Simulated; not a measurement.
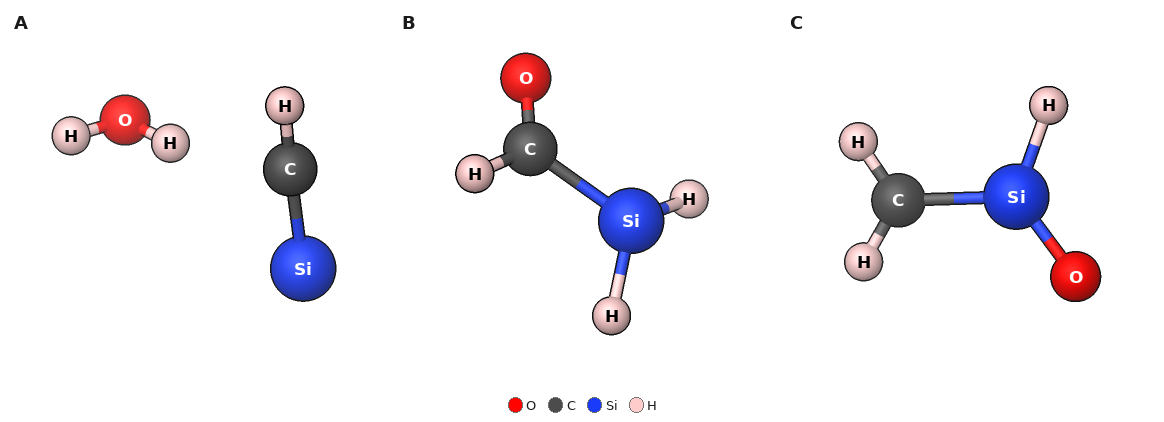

3 stationary structures of one formula. Charge 0, doublet. Geometries: PBE0-D4/def2-TZVP. Electronic energies: PBE0-D4/def2-TZVPP, without zero-point energy. No frequency run is at hand to confirm each as a minimum.

Rank them by energy, lowest first.

C is lowest (Cs); B lies 17.4 kcal/mol above it (C1), A lies 59.3 kcal/mol above it (C1).

Run times: 3 timed runs behind this (PBE0-D4/def2-TZVPP; inputs of 6 atoms) needed 2.6 to 8 s of wall time each, on 2 threads of Arm Neoverse V1. The hosts were shared, so the times are rough. The program was a development build.
